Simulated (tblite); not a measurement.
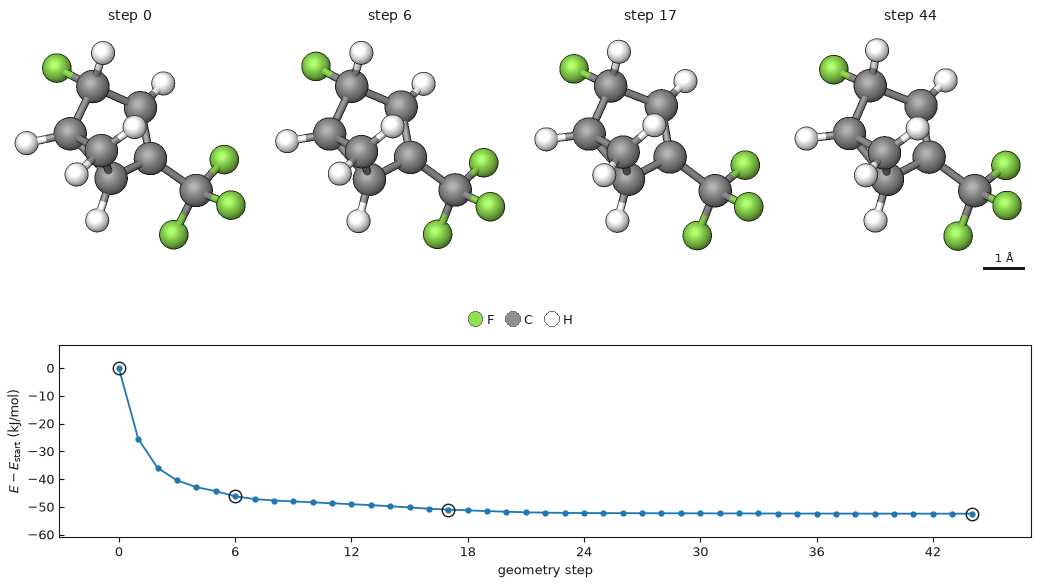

Frames of a relaxation of C₇H₆F₄, marked on the history of the run. Style: ball-and-stick. Shown from a free direction.

All numbers below come from GFN2-xTB geometry optimisation, gas phase in tblite 0.8.0. 

Describe the path.

The energy falls by 52.5 kJ/mol in 44 geometry steps. An H atom moves most after the best rigid fit: 0.24 Å. Largest moves by element: H 0.24 Å, F 0.17 Å, C 0.14 Å. Near-neighbour distances that change, for instance: C–H 1.124 → 1.079 Å, C–F 1.386 → 1.343 Å, C–C 1.487 → 1.520 Å, C–F 1.412 → 1.380 Å. Bond angles that change, for instance: C–C–C 122.1° → 114.3°, C–C–H 114.0° → 120.4°, F–C–F 111.7° → 106.1°. From step 0 to 6: an F atom moves most (0.10 Å), energy −46.2 kJ/mol. From step 6 to 17: H atoms move most (0.12 Å), energy −4.79 kJ/mol. From step 17 to 44: an H atom moves most (0.12 Å), energy −1.46 kJ/mol.

The GFN2-xTB geometry optimisation behind this (17 atoms in its input) took 0.28 s of wall time on 2 threads of Intel Xeon Platinum 8488C, with a peak memory of 0.18 GiB. The host was shared with other jobs.
